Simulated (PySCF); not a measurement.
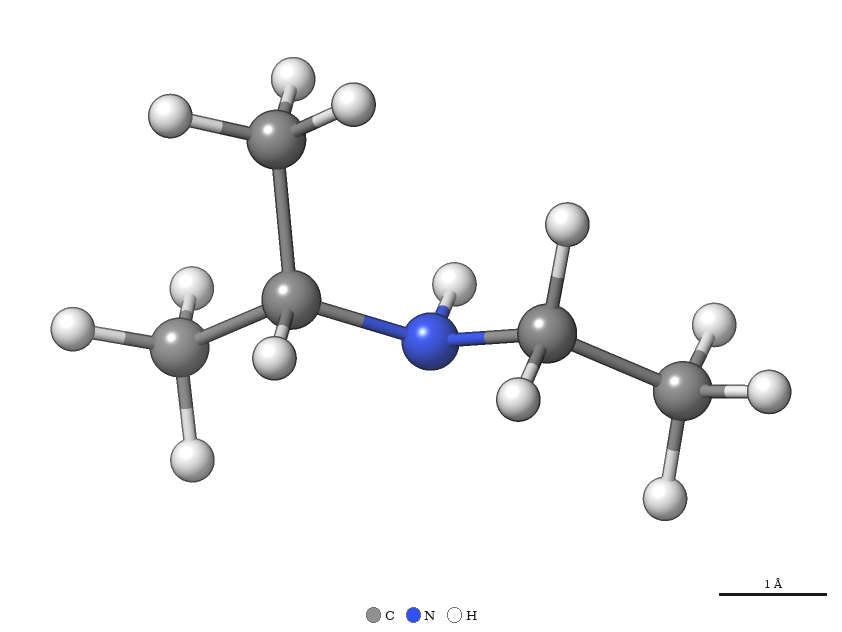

Rendered structure (ball-and-stick style).

The geometry was computed by an optimisation with GFN2-xTB. No frequency run is at hand to confirm it as a minimum.

Which formula does it have?

Answer. C5H13N, 19 atoms: 5 carbon, 13 hydrogen and 1 nitrogen.

How many bonds of each kind are drawn?

Answer. 12 C–H, 3 C–C, 2 C–N, 1 N–H.

More results for the same structure follow; atom numbers are the same in all pictures, views and colours differ.

**Geometry**

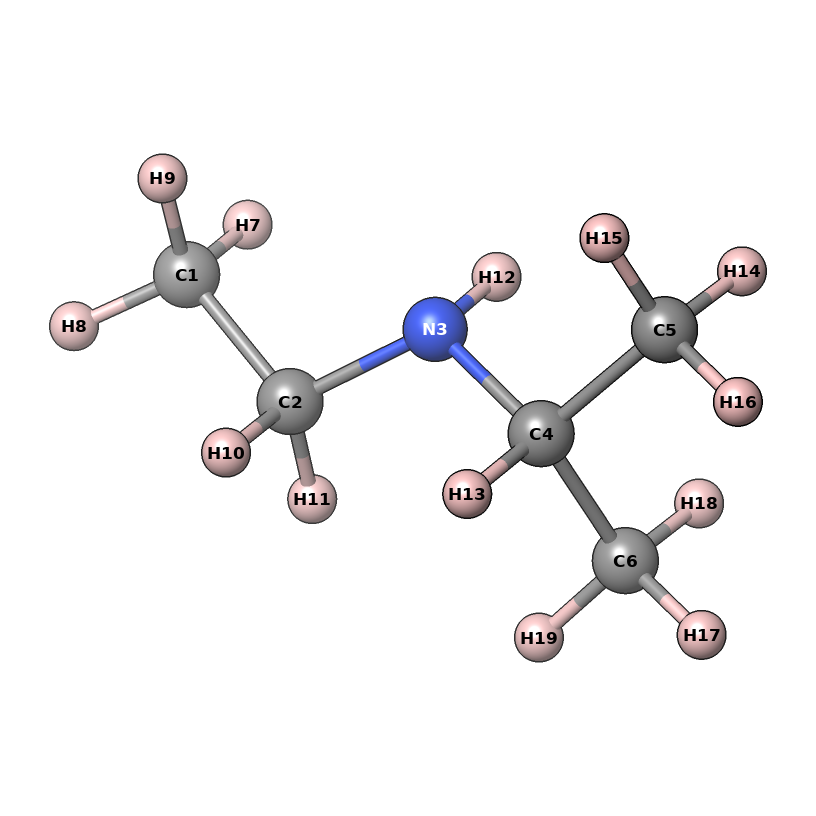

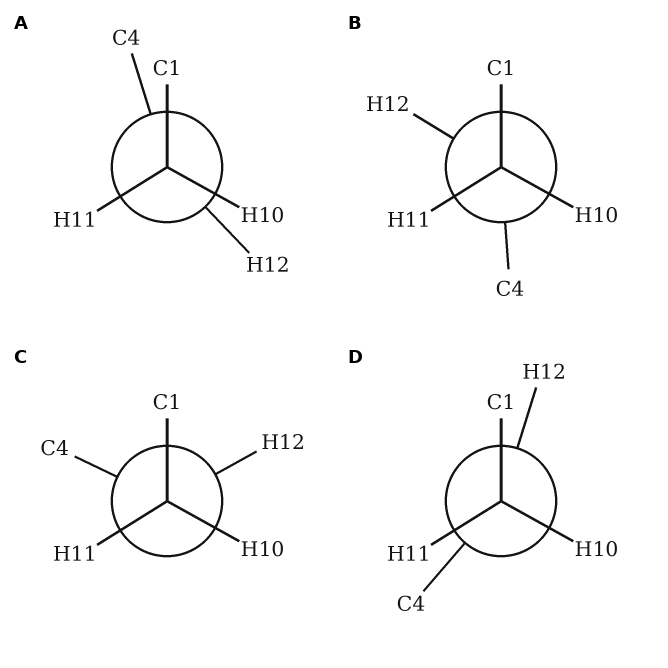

Atoms fade into the background with distance from the viewer. Bonds that would overlap in a projection are set slightly apart. No frequency run is at hand to confirm it as a minimum.

Which Newman projection shows the view along C2–N3, with C2 in front?

Answer. B. The torsion angle C1–C2–N3–C4 is 176°, antiperiplanar (anti).

**Electronic properties**

No frequency run is at hand to confirm it as a minimum. Method: B3LYP/pcJ-1, gas phase (PySCF 2.14.0).

What does the calculation give?

- dipole moment: 0.86 D
- HOMO energy (Kohn–Sham orbital): −5.95 eV
- LUMO energy (Kohn–Sham orbital): 1.20 eV
- HOMO–LUMO gap: 7.16 eV

**Spin–spin coupling**

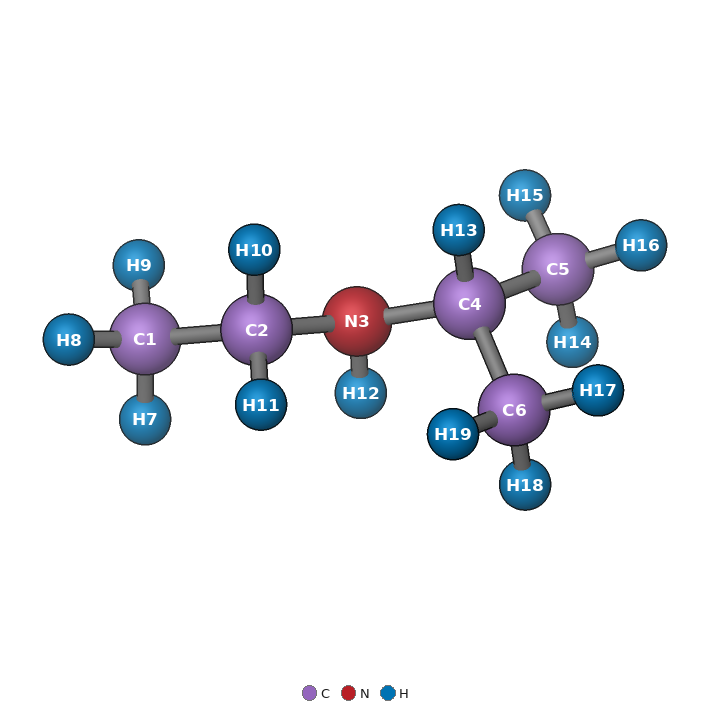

No frequency run is at hand to confirm it as a minimum. Properties computed with B3LYP/pcJ-1 indirect spin-spin coupling, non-relativistic, gas phase (PySCF 2.14.0). Isotopes: 13C, 1H, 15N.

Give the spin–spin coupling constants of these pairs, with the number of bonds between them: C2/N3, N3/H12, C1/N3, N3/C5, N3/H10, N3/H18, N3/H15, N3/H14.

```csv
pair,bonds apart,J (Hz)
"C2, N3",1,−4.9
"N3, H12",1,−69.1
"C1, N3",2,−4.1
"N3, C5",2,−5.3
"N3, H10",2,−2.5
"N3, H18",3,−0.8
"N3, H15",3,−1.7
"N3, H14",3,−1.5
```

**Quadrupole coupling**

No frequency run is at hand to confirm it as a minimum. Electric field gradients from the ground-state density, B3LYP/pcJ-1 (PySCF 2.14.0), non-relativistic apart from any core potentials.

Give the largest field-gradient component, the quadrupole coupling constant and the asymmetry for 14N at N3 (Q = 20.44 mb), 2H at H7 (Q = 2.86 mb), 2H at H8 (Q = 2.86 mb).

```tsv
atom	V_zz (a.u.)	e²qQ/h (MHz)	η
N3	−1.251	−6.01	0.03
H7	0.304	0.204	0.04
H8	0.306	0.206	0.03
```

Run time: the B3LYP/pcJ-1 indirect spin-spin coupling run behind this (19 atoms in its input) needed 54 s of wall time on one thread (processor not recorded).
